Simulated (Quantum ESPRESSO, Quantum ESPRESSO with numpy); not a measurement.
## Li3SI (invented, antiperovskite type): Seebeck coefficient, 300 K against p-type doping, fitted and tested on a withheld row

System: Li3SI (invented, antiperovskite type), 1 I, 1 S and 3 Li in the cell, space group Pm-3m. Cell as run: a = 4.610, b = 4.610, c = 4.610 Å, angles 90.0, 90.0, 90.0°, 5 atoms. From the study “Carriers in Li3SI (invented, antiperovskite type)”.

Method: DFT LDA, scalar-relativistic, plane waves, PseudoDojo norm-conserving pseudopotentials (Quantum ESPRESSO 7.5). Settings shared by all rows: cutoff 74 Ry. Semilocal functionals usually give gaps that are too small, and light masses that are too light along with them. Spin–orbit coupling is left out, which can shift and split bands of the heavier elements. The structure was built on a prototype and is not known to exist; its stability against other structures was not tested.

Mean of the diagonal.

Results; the value marked ? is withheld:

```csv
p-type doping (cm⁻³),"Seebeck coefficient, 300 K (μV/K)"
1.000e17,850.8
1.000e18,652.4
3.000e18,557.9
1.000e19,454.6
3.000e19,?
1.000e20,261.6
3.000e20,176.2
1.000e21,98.8
```

Q: What Seebeck coefficient, 300 K should the row at p-type doping = 3.000e19 cm⁻³ hold? Fit a suitable law to the other rows.

**Law.** For a non-degenerate semiconductor the Seebeck coefficient moves by (k/e) ln 10 = 198 μV/K for each decade of carriers, a straight line in log10 n. Only rows with |S| over 200 μV/K (a picked bound, near the onset of degeneracy) and past any maximum of |S| are used. In symbols, S = c0 + c1 log10 n, with Seebeck coefficient, 300 K in μV/K.

**Fit.** Least squares on 5 rows: the means are 18.4954 for log10 n and 555.46 for the value; the sums about the means are Sxx = 5.00042 and Sxy = -982.756. So c1 = Sxy/Sxx = -196.535 and c0 = 555.46 − c1 × 18.4954 = 4190.45.

```csv
p-type doping (cm⁻³),log10 n,computed,fit,computed − fit
1.000e17,17,850.8,849.36,1.44
1.000e18,18,652.4,652.82,-0.42
3.000e18,18.477,557.9,559.07,-1.17
1.000e19,19,454.6,456.28,-1.68
1.000e20,20,261.6,259.75,1.85
```

The slope is -197 μV/K a decade, 99 % of the non-degenerate 198.

**Prediction.** At p-type doping = 3.000e19 cm⁻³, log10 n = 19.477, so the law predicts 362.54 μV/K. The computed value is 361.3 μV/K, 1.24 below the prediction (0.3 % of it). The row lies between fitted rows, so this is an interpolation. The miss is about equal to the rms residual of the fit, 1.41.

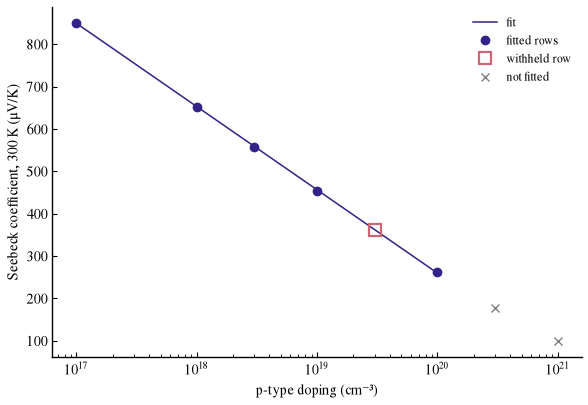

The rows, the fitted law and the withheld row.

Wall times in the study that this comes from, which may hold more runs than are used here (Quantum ESPRESSO's pw.x, LDA, Li3SI, 5 atoms, cutoff 74 Ry), all on 4 MPI ranks of Arm Neoverse V2, shared host:

| run | k-mesh | dense mesh | runs | wall time |
| --- | --- | --- | --- | --- |
| SCF | 4×4×4 | – | 2 | 4.9 to 6.6 s each |
| cell relaxation | 4×4×4 | – | 1 | 58 s |
| states at fixed density | 12×12×12 | 12×12×12 | 1 | 27 s |
| bands at fixed density | – | – | 2 | 17 to 54 s each |

Each time is that of one step. Some steps read the files of earlier runs, which need not all be listed here.

[Launcher and loader lines and one remark on files are left out of these logs.]

[Logs are printed without paths, hosts, clocks, repeated set-up lines and the standing remarks that a program may print on its own settings, such as how far it seeks lower states.]

[Hosts, paths, dates, database ids (printed as entryN), source tags and the programs' standing remarks are cut or masked in the printed files.]
